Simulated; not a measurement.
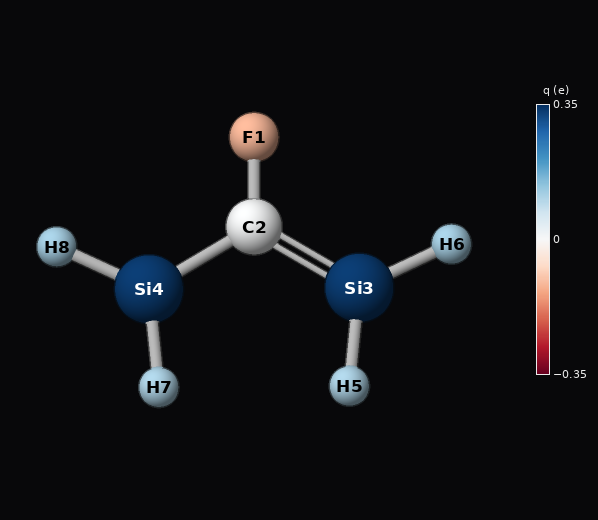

Atoms are coloured by their Mulliken charges. State: charge +1, singlet. The geometry was computed by an optimisation with PBE0-D4/def2-TZVP. No frequency run is at hand to confirm it as a minimum. Level of theory: RKS PBE0-D4/def2-TZVP.

Which atom carries the highest charge (most positive or least negative)?

Answer. Si3, Si4 (0.33 e).

And the lowest?

Answer. F1 (−0.12 e).

Give the Mulliken charges atom by atom.

```json
{"atom": "F1", "value (e)": "−0.12"}
{"atom": "C2", "value (e)": "0.00"}
{"atom": "Si3", "value (e)": "0.33"}
{"atom": "Si4", "value (e)": "0.33"}
{"atom": "H5", "value (e)": "0.11"}
{"atom": "H6", "value (e)": "0.12"}
{"atom": "H7", "value (e)": "0.11"}
{"atom": "H8", "value (e)": "0.12"}
```

Mulliken values depend strongly on the basis set and can even reverse the polarity of a bond.

Time and hardware: the PBE0-D4/def2-TZVP relaxation behind this (8 atoms in its input) took 34 s of wall time on 2 threads of Arm Neoverse V1. The host was shared with other jobs. The program was a development build.
